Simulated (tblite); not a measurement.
# Run report: CH₈AsGa, geometry relaxation (part 1 of 3)

The run: geometry relaxation of CH₈AsGa. Method and program: GFN1-xTB, R-SCC, in an applied electric field (tblite 0.8.0).

The atoms were displaced at random from an optimised geometry.

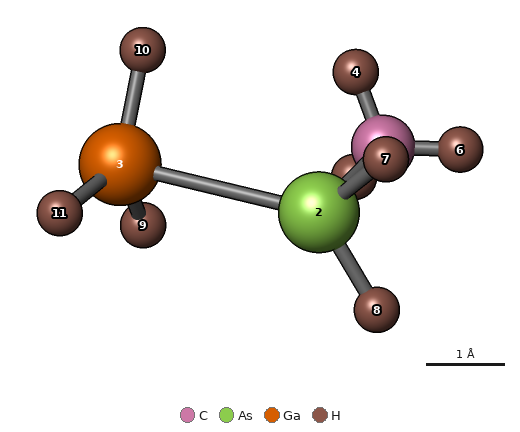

*The structure as given in the input (ball-and-stick view, seen at a tilt; atoms are numbered from 1 in the order of the input). Sticks mark near contacts.*

The input (calc.py)
```python
import json
import numpy as np
from tblite.interface import Calculator
from tblite.library import ffi
from tblite.interface import symbols_to_numbers
from scipy.optimize import minimize

geometry = """
C     -0.864586     1.073233    -0.617530
As    -0.480924    -0.906596    -0.700432
Ga     1.602605    -0.462227     1.215888
H      0.006946     1.563753    -0.862164
H     -0.955909     1.224375     0.195730
H     -1.626617     1.365849    -1.185302
H     -0.511837    -0.944527    -2.120190
H     -1.874671    -1.275631    -0.405326
H      0.651543     0.094953     2.174909
H      2.327689     0.491325     0.309123
H      2.017524    -2.024721     1.219339
"""
lines = [l.split() for l in geometry.strip().splitlines()]
symbols = [l[0] for l in lines]
numbers = np.array(symbols_to_numbers(symbols))
positions = np.array([l[1:4] for l in lines], float) / 0.5291772

calculator = Calculator("GFN1-xTB", numbers, positions, charge=0, uhf=0)
calculator.set("verbosity", 0)
calculator.set("accuracy", 3)
calculator.add("electric-field", ffi.new("double[3]", [0.0011, 0.0004, -0.0014]))  # atomic units
last, frames, energies, grads = [None], [], [], []

def fun(x):
    calculator.update(x.reshape(-1, 3))
    last[0] = calculator.singlepoint(last[0])
    return float(last[0].get('energy')), last[0].get('gradient').ravel()

def show(x):
    e, g = fun(x)
    frames.append(x.reshape(-1, 3).tolist())
    energies.append(e)
    grads.append(g.reshape(-1, 3).tolist())
    print(f"{len(energies) - 1:4d} {e:16.9f} {np.abs(g).max():12.3e} {np.linalg.norm(g):12.3e}")

print("step      energy/Eh       max grad     grad norm")
show(positions.ravel())
opt = minimize(fun, positions.ravel(), jac=True, method="BFGS", callback=show, options={"gtol": 0.0001, "maxiter": 500})
print("converged:", opt.success, "-", opt.message)
fun(opt.x)
result = last[0]
final = opt.x.reshape(-1, 3)
print("final geometry (angstrom)")
for s, p in zip(symbols, final * 0.529177210903):
    print(f"{s:<2} {p[0]:12.6f} {p[1]:12.6f} {p[2]:12.6f}")
print(f"Total energy: {result.get('energy'):.8f} Eh")
eps = np.atleast_2d(result.get("orbital-energies")) * 27.211386
occ = np.atleast_2d(result.get("orbital-occupations"))
filled = occ.sum(axis=0) if eps.shape[0] == 1 else occ[0]
homo = np.nonzero(filled > 0.5)[0].max()
print(f"HOMO {eps[0, homo]:.4f} eV")
if homo + 1 < eps.shape[1]:
    print(f"LUMO {eps[0, homo + 1]:.4f} eV, gap {eps[0, homo + 1] - eps[0, homo]:.4f} eV")
mu = result.get("dipole") * 2.541746
print(f"|mu|: {np.linalg.norm(mu):.4f} D, components " + " ".join(f"{c:.4f}" for c in mu))
q = result.get("charges")
print("Charges:", " ".join(f"{s}{i + 1}={c:+.4f}" for i, (s, c) in enumerate(zip(symbols, q))))
out = {k: np.asarray(result.get(k)).tolist() for k in ("energy", "gradient", "charges", "dipole", "orbital-energies", "orbital-occupations")}
out.update(symbols=symbols, positions=(positions * 0.529177210903).tolist(), final=final.tolist(), frames=frames, step_energies=energies, grads=grads, success=bool(opt.success))
json.dump(out, open("results.json", "w"))
```

Run on 1 thread of Intel Xeon (Granite Rapids), 192 GiB of memory available, shared host.

Command:
```bash
python calc.py
```

Log
```
step      energy/Eh       max grad     grad norm
   0    -10.025805406    3.925e-01    5.477e-01
   1    -10.090766328    1.149e-01    1.549e-01
   2    -10.104953265    7.185e-02    9.169e-02
   3    -10.113683099    2.124e-02    3.547e-02
   4    -10.114649526    1.372e-02    2.858e-02
   5    -10.116213347    7.963e-03    1.932e-02
   6    -10.117662734    1.050e-02    2.018e-02
   7    -10.118101058    1.031e-02    1.829e-02
   8    -10.118629680    4.888e-03    1.213e-02
   9    -10.118857139    5.774e-03    1.040e-02
  10    -10.119078527    5.274e-03    1.148e-02
  11    -10.119302631    7.254e-03    1.210e-02
  12    -10.119563080    6.051e-03    1.048e-02
  13    -10.119734963    2.864e-03    8.338e-03
  14    -10.119851920    2.768e-03    7.928e-03
  15    -10.119974026    3.840e-03    8.765e-03
  16    -10.120141995    4.406e-03    1.019e-02
  17    -10.120362583    3.928e-03    1.127e-02
  18    -10.120602079    4.470e-03    1.095e-02
  19    -10.120803305    4.639e-03    9.179e-03
  20    -10.120936973    3.585e-03    7.414e-03
  21    -10.121025407    2.658e-03    6.696e-03
  22    -10.121110326    2.403e-03    6.737e-03
  23    -10.121199185    3.028e-03    6.830e-03
  24    -10.121279463    3.214e-03    6.330e-03
  25    -10.121344572    2.355e-03    5.678e-03
  26    -10.121403015    2.344e-03    5.593e-03
  27    -10.121464425    2.758e-03    6.173e-03
  28    -10.121541763    2.820e-03    7.166e-03
  29    -10.121650454    3.855e-03    8.345e-03
  30    -10.121796166    4.086e-03    9.269e-03
  31    -10.121964426    3.420e-03    9.299e-03
  32    -10.122121077    3.055e-03    8.285e-03
  33    -10.122241190    3.021e-03    7.362e-03
  34    -10.122341123    3.518e-03    7.522e-03
  35    -10.122460631    4.404e-03    8.490e-03
  36    -10.122609221    4.492e-03    9.110e-03
  37    -10.122747500    3.708e-03    8.023e-03
  38    -10.122841649    2.175e-03    5.989e-03
  39    -10.122898640    2.150e-03    4.977e-03
  40    -10.122942627    2.249e-03    5.145e-03
  41    -10.122999232    2.718e-03    5.788e-03
  42    -10.123067150    2.015e-03    6.015e-03
  43    -10.123130745    2.149e-03    5.227e-03
  44    -10.123175816    1.444e-03    4.335e-03
  45    -10.123208334    2.075e-03    4.135e-03
  46    -10.123241475    1.855e-03    4.131e-03
  47    -10.123276374    1.773e-03    3.893e-03
  48    -10.123302495    1.617e-03    3.010e-03
  49    -10.123316085    1.011e-03    2.334e-03
  50    -10.123324711    8.659e-04    2.328e-03
  51    -10.123334197    7.671e-04    2.294e-03
  52    -10.123347733    1.083e-03    2.424e-03
  53    -10.123361221    1.029e-03    2.368e-03
  54    -10.123370900    7.171e-04    1.933e-03
  55    -10.123376726    5.747e-04    1.403e-03
  56    -10.123380384    5.376e-04    1.207e-03
  57    -10.123383843    4.660e-04    1.319e-03
  58    -10.123388462    5.952e-04    1.573e-03
  59    -10.123394441    6.065e-04    1.676e-03
  60    -10.123400892    4.410e-04    1.383e-03
  61    -10.123404795    3.303e-04    8.911e-04
  62    -10.123406412    2.357e-04    6.378e-04
  63    -10.123407157    2.279e-04    6.065e-04
  64    -10.123408000    2.489e-04    6.326e-04
  65    -10.123409177    2.838e-04    6.841e-04
  66    -10.123410844    2.852e-04    7.196e-04
  67    -10.123412601    2.470e-04    7.252e-04
  68    -10.123414060    3.403e-04    7.090e-04
  69    -10.123415099    3.551e-04    6.862e-04
  70    -10.123416070    3.218e-04    6.624e-04
  71    -10.123417329    3.373e-04    6.858e-04
  72    -10.123419263    3.710e-04    8.377e-04
  73    -10.123421847    5.220e-04    1.096e-03
  74    -10.123424921    5.943e-04    1.298e-03
  75    -10.123428247    4.607e-04    1.335e-03
  76    -10.123431817    5.118e-04    1.317e-03
  77    -10.123436298    5.256e-04    1.477e-03
  78    -10.123443075    1.105e-03    1.959e-03
  79    -10.123453128    1.526e-03    2.530e-03
  80    -10.123467127    1.531e-03    2.748e-03
  81    -10.123480809    9.213e-04    2.217e-03
  82    -10.123488752    6.628e-04    1.526e-03
  83    -10.123493191    6.969e-04    1.397e-03
  84    -10.123497812    7.089e-04    1.667e-03
  85    -10.123504341    7.994e-04    1.934e-03
  86    -10.123513668    7.542e-04    2.067e-03
  87    -10.123524481    6.582e-04    1.733e-03
  88    -10.123532420    4.507e-04    1.147e-03
  89    -10.123535851    4.016e-04    1.024e-03
  90    -10.123537552    3.883e-04    9.718e-04
  91    -10.123540039    4.302e-04    1.009e-03
  92    -10.123544080    5.428e-04    1.178e-03
  93    -10.123550670    5.662e-04    1.382e-03
  94    -10.123560464    6.881e-04    1.633e-03
  95    -10.123568635    6.153e-04    1.508e-03
  96    -10.123573853    5.283e-04    1.369e-03
  97    -10.123577359    5.451e-04    1.249e-03
  98    -10.123580300    6.298e-04    1.325e-03
  99    -10.123585218    5.394e-04    1.511e-03
 100    -10.123593962    7.683e-04    1.771e-03
 101    -10.123609760    1.099e-03    2.189e-03
 102    -10.123637903    1.466e-03    2.806e-03
 103    -10.123685612    1.768e-03    3.641e-03
 104    -10.123745974    1.788e-03    4.880e-03
 105    -10.123790928    1.550e-03    4.202e-03
 106    -10.123853276    1.345e-03    2.841e-03
 107    -10.123883300    1.309e-03    2.960e-03
 108    -10.123900395    1.623e-03    3.187e-03
 109    -10.123918973    1.560e-03    3.670e-03
 110    -10.123945013    1.627e-03    3.613e-03
 111    -10.123980976    1.595e-03    4.257e-03
 112    -10.124041856    1.757e-03    4.298e-03
 113    -10.124144704    2.228e-03    4.392e-03
 114    -10.124264851    3.441e-03    6.110e-03
 115    -10.124433550    3.316e-03    5.142e-03
 116    -10.124565358    3.795e-03    6.767e-03
 117    -10.124701992    2.013e-03    4.618e-03
 118    -10.124767289    2.780e-03    6.038e-03
 119    -10.124822436    3.558e-03    6.576e-03
 120    -10.124883467    3.361e-03    5.931e-03
 121    -10.124894674    4.057e-03    6.256e-03
 122    -10.124975737    2.157e-03    5.034e-03
 123    -10.125036401    2.464e-03    5.060e-03
 124    -10.125086387    1.631e-03    3.836e-03
 125    -10.125153651    2.046e-03    3.447e-03
 126    -10.125210219    1.806e-03    3.652e-03
 127    -10.125250538    2.988e-03    4.880e-03
 128    -10.125294535    1.737e-03    4.010e-03
 129    -10.125361560    1.208e-03    2.594e-03
 130    -10.125412487    1.149e-03    2.740e-03
 131    -10.125475586    1.959e-03    4.096e-03
 132    -10.125535119    1.467e-03    2.986e-03
 133    -10.125572502    1.490e-03    3.066e-03
 134    -10.125581161    9.545e-04    2.284e-03
 135    -10.125592653    9.343e-04    2.446e-03
 136    -10.125605981    9.717e-04    2.656e-03
 137    -10.125626316    1.253e-03    2.873e-03
 138    -10.125656659    1.482e-03    2.801e-03
 139    -10.125700085    1.063e-03    2.670e-03
 140    -10.125739005    1.086e-03    2.129e-03
 141    -10.125757545    1.452e-03    2.903e-03
 142    -10.125778278    8.151e-04    1.999e-03
 143    -10.125789641    5.899e-04    1.723e-03
 144    -10.125803513    6.600e-04    2.124e-03
 145    -10.125826383    1.068e-03    2.566e-03
 146    -10.125859655    1.508e-03    3.562e-03
 147    -10.125901518    1.377e-03    3.187e-03
 148    -10.125923489    2.066e-03    4.656e-03
 149    -10.125951776    1.784e-03    3.109e-03
 150    -10.125963422    1.051e-03    2.582e-03
 151    -10.125980237    9.437e-04    1.902e-03
 152    -10.125991593    1.026e-03    2.381e-03
 153    -10.125999524    6.126e-04    1.733e-03
 154    -10.126011256    5.870e-04    1.315e-03
 155    -10.126022140    8.699e-04    2.003e-03
 156    -10.126030416    8.992e-04    2.101e-03
 157    -10.126040457    9.966e-04    2.029e-03
 158    -10.126052607    8.745e-04    2.126e-03
 159    -10.126070714    8.951e-04    1.790e-03
 160    -10.126096063    9.946e-04    2.372e-03
 161    -10.126127312    9.774e-04    2.379e-03
 162    -10.126143484    1.624e-03    3.432e-03
 163    -10.126170812    1.439e-03    3.456e-03
 164    -10.126214418    1.836e-03    3.788e-03
 165    -10.126274278    1.348e-03    2.890e-03
 166    -10.126295366    2.090e-03    4.064e-03
 167    -10.126329829    2.233e-03    4.348e-03
 168    -10.126385919    2.317e-03    4.163e-03
 169    -10.126457511    1.605e-03    3.013e-03
 170    -10.126493509    1.971e-03    3.755e-03
 171    -10.126528467    1.796e-03    3.487e-03
 172    -10.126561206    1.685e-03    3.554e-03
 173    -10.126580940    1.069e-03    2.107e-03
 174    -10.126591488    6.470e-04    1.619e-03
 175    -10.126596818    7.681e-04    1.822e-03
 176    -10.126601477    6.805e-04    1.769e-03
 177    -10.126605475    3.985e-04    1.116e-03
 178    -10.126609542    2.783e-04    6.974e-04
 179    -10.126611436    1.833e-04    5.183e-04
 180    -10.126612545    1.647e-04    4.312e-04
 181    -10.126613489    1.151e-04    3.354e-04
 182    -10.126614774    1.604e-04    4.410e-04
 183    -10.126616480    2.555e-04    5.689e-04
 184    -10.126617935    2.251e-04    6.356e-04
 185    -10.126619231    1.996e-04    5.974e-04
 186    -10.126620749    3.293e-04    7.284e-04
 187    -10.126622903    3.617e-04    7.695e-04
 188    -10.126625409    5.101e-04    9.223e-04
 189    -10.126627534    4.478e-04    8.025e-04
 190    -10.126629183    3.465e-04    6.845e-04
 191    -10.126630890    2.529e-04    5.468e-04
 192    -10.126632883    2.871e-04    6.360e-04
 193    -10.126635223    6.075e-04    9.587e-04
 194    -10.126637605    6.560e-04    9.718e-04
 195    -10.126640465    6.433e-04    1.087e-03
 196    -10.126643882    3.960e-04    7.668e-04
 197    -10.126647105    3.122e-04    8.233e-04
 198    -10.126649358    2.038e-04    4.080e-04
 199    -10.126649939    1.315e-04    3.305e-04
 200    -10.126650118    1.367e-04    3.057e-04
 201    -10.126650327    1.423e-04    3.291e-04
 202    -10.126650690    1.763e-04    3.821e-04
 203    -10.126651285    2.074e-04    4.716e-04
 204    -10.126652272    2.145e-04    5.267e-04
 205    -10.126653907    2.872e-04    6.415e-04
 206    -10.126656559    2.625e-04    6.760e-04
 207    -10.126661058    2.809e-04    7.691e-04
 208    -10.126668058    2.620e-04    8.259e-04
 209    -10.126676528    4.611e-04    9.849e-04
 210    -10.126678936    3.077e-04    8.432e-04
 211    -10.126682604    2.738e-04    6.518e-04
 212    -10.126685221    2.894e-04    6.665e-04
 213    -10.126685998    2.046e-04    3.931e-04
 214    -10.126686291    1.276e-04    1.974e-04
 215    -10.126686476    7.529e-05    1.539e-04
converged: True - Optimization terminated successfully.
final geometry (angstrom)
C      0.786334     1.246729    -1.162242
As     0.458453    -0.518535    -0.404400
Ga    -1.284904    -0.775074     1.503209
H      1.115806     1.933650    -0.385867
H     -0.130579     1.648693    -1.587351
H      1.542412     1.231305    -1.943076
H      1.865786    -0.917182    -0.224809
H      0.333696    -1.255472    -1.674177
H     -2.551483    -0.257626     0.766974
H     -0.647191     0.166540     2.562731
H     -1.196568    -2.303241     1.773054
Total energy: -10.12668648 Eh
HOMO -12.0802 eV
LUMO -6.1616 eV, gap 5.9186 eV
|mu|: 5.5994 D, components 3.5195 1.4558 -4.1046
Charges: C1=-0.1157 As2=+0.1210 Ga3=+0.2094 H4=+0.0501 H5=+0.0503 H6=+0.0474 H7=+0.0300 H8=+0.0305 H9=-0.1401 H10=-0.1408 H11=-0.1421
```

Trajectory as extended XYZ (Å, eV, eV/Å), 43 of the 216 frames kept, from step=0 to step=215
```
11
Properties=species:S:1:pos:R:3:forces:R:3 step=0 energy=-272.81606
C    -0.8646    1.0732   -0.6175    3.9793  -6.5525 -16.3327
As   -0.4809   -0.9066   -0.7004    0.5390   1.2030   1.3526
Ga    1.6026   -0.4622    1.2159    0.5387  -1.8605  -1.1258
H     0.0069    1.5637   -0.8622    2.0077   1.1367  -1.2112
H    -0.9559    1.2244    0.1957   -2.8982   3.8467  20.1843
H    -1.6266    1.3659   -1.1853   -3.0300   1.1193  -2.4512
H    -0.5118   -0.9445   -2.1202   -0.3293  -0.3288  -1.0590
H    -1.8747   -1.2756   -0.4053   -0.1585  -0.1625  -0.3434
H     0.6515    0.0950    2.1749   -1.0174   0.4523   1.2109
H     2.3277    0.4913    0.3091    0.4688   0.3765  -0.4226
H     2.0175   -2.0247    1.2193   -0.1002   0.7699   0.1981
11
Properties=species:S:1:pos:R:3:forces:R:3 step=5 energy=-275.27619
C    -0.8288    1.0279   -0.6546    0.0025   0.1129   0.0426
As   -0.4522   -0.8816   -0.6743    0.0566   0.2787  -0.0178
Ga    1.5975   -0.5225    1.1685   -0.2938   0.0125  -0.2747
H     0.0621    1.5928   -0.9197   -0.0372   0.0155  -0.2487
H    -1.0051    1.2656    0.3808   -0.2777   0.3250   0.4095
H    -1.6799    1.3791   -1.2429    0.2069  -0.1598   0.0179
H    -0.5266   -0.9802   -2.1478   -0.0886  -0.2621   0.0696
H    -1.8698   -1.2823   -0.4280    0.1938  -0.0545  -0.1948
H     0.6242    0.0993    2.2161    0.0290  -0.1624   0.0805
H     2.3505    0.5031    0.2919    0.1045  -0.0573  -0.0390
H     2.0199   -2.0014    1.2341    0.1041  -0.0485   0.1549
11
Properties=species:S:1:pos:R:3:forces:R:3 step=10 energy=-275.35415
C    -0.8273    1.0532   -0.6179   -0.1186   0.2712  -0.1011
As   -0.4375   -0.8402   -0.6727    0.1206  -0.1299   0.1322
Ga    1.5473   -0.5318    1.1160    0.0326  -0.1812  -0.0412
H     0.0541    1.6033   -0.9557   -0.1366   0.0372   0.1513
H    -1.0470    1.3297    0.4186    0.0651   0.1207  -0.2555
H    -1.6616    1.3567   -1.2476   -0.0177  -0.0076   0.0557
H    -0.5396   -1.0278   -2.1329    0.0568   0.0127   0.0178
H    -1.8315   -1.2939   -0.4624    0.0236  -0.0510   0.0300
H     0.6286    0.0643    2.2293   -0.0132  -0.0958  -0.0132
H     2.3681    0.4875    0.2843   -0.0096  -0.0772  -0.0191
H     2.0381   -2.0012    1.2651   -0.0029   0.1008   0.0431
11
Properties=species:S:1:pos:R:3:forces:R:3 step=15 energy=-275.37852
C    -0.8424    1.0759   -0.6275   -0.0074  -0.0782   0.0188
As   -0.4179   -0.8302   -0.6507   -0.1118   0.1495  -0.0498
Ga    1.5327   -0.5615    1.0905    0.0514   0.0680   0.0979
H     0.0333    1.6339   -0.9425    0.0438   0.0954  -0.1323
H    -1.0547    1.3946    0.3906   -0.0746  -0.0127   0.0463
H    -1.6808    1.3556   -1.2535   -0.0761   0.0273  -0.1049
H    -0.5236   -1.0413   -2.1113    0.1340   0.0497   0.0683
H    -1.8054   -1.3122   -0.4639    0.0198  -0.0282   0.1114
H     0.6300    0.0217    2.2254   -0.0306  -0.0367  -0.0314
H     2.3699    0.4572    0.2774   -0.0169  -0.0367  -0.0343
H     2.0506   -1.9939    1.2895    0.0684  -0.1975   0.0100
11
Properties=species:S:1:pos:R:3:forces:R:3 step=20 energy=-275.40472
C    -0.8700    1.1176   -0.6501   -0.0321   0.0229  -0.0014
As   -0.4183   -0.7815   -0.6229    0.1001   0.0018   0.0881
Ga    1.5502   -0.5999    1.1004    0.0283  -0.1050   0.0430
H     0.0045    1.6897   -0.9718   -0.1843  -0.0851  -0.0848
H    -1.0898    1.4531    0.3647   -0.0796  -0.0275  -0.0733
H    -1.7180    1.3622   -1.2898    0.1229   0.0175   0.0408
H    -0.4530   -1.0319   -2.0747   -0.0075   0.0313  -0.0069
H    -1.7774   -1.3422   -0.4188    0.0351   0.1136  -0.0267
H     0.6130   -0.0343    2.2170    0.0562   0.0056   0.0171
H     2.3674    0.4120    0.2545    0.0081  -0.0397   0.0607
H     2.0833   -2.0450    1.3155   -0.0473   0.0646  -0.0566
11
Properties=species:S:1:pos:R:3:forces:R:3 step=26 energy=-275.41741
C    -0.8902    1.1259   -0.6593   -0.0346   0.0761  -0.0112
As   -0.3962   -0.7606   -0.5981   -0.0372   0.0192  -0.0537
Ga    1.5643   -0.6320    1.1159   -0.0555   0.0889   0.0135
H    -0.0383    1.7048   -1.0131    0.0172   0.0009   0.0494
H    -1.1311    1.4777    0.3454    0.0209  -0.0042  -0.0890
H    -1.7263    1.3669   -1.3112   -0.0546  -0.1205  -0.0009
H    -0.4199   -1.0160   -2.0509    0.0011   0.0014   0.0155
H    -1.7537   -1.3211   -0.4043    0.0032   0.0366  -0.0169
H     0.6236   -0.0575    2.2231    0.0722   0.0014   0.0608
H     2.3713    0.3789    0.2654    0.0688   0.0110   0.0529
H     2.0883   -2.0671    1.3111   -0.0015  -0.1109  -0.0203
```

Time and hardware: the tblite run behind this (11 atoms in its input) needed 1.4 s (wall time) on one thread of Intel Xeon 6975P-C (Granite Rapids). The machine was shared with other jobs.
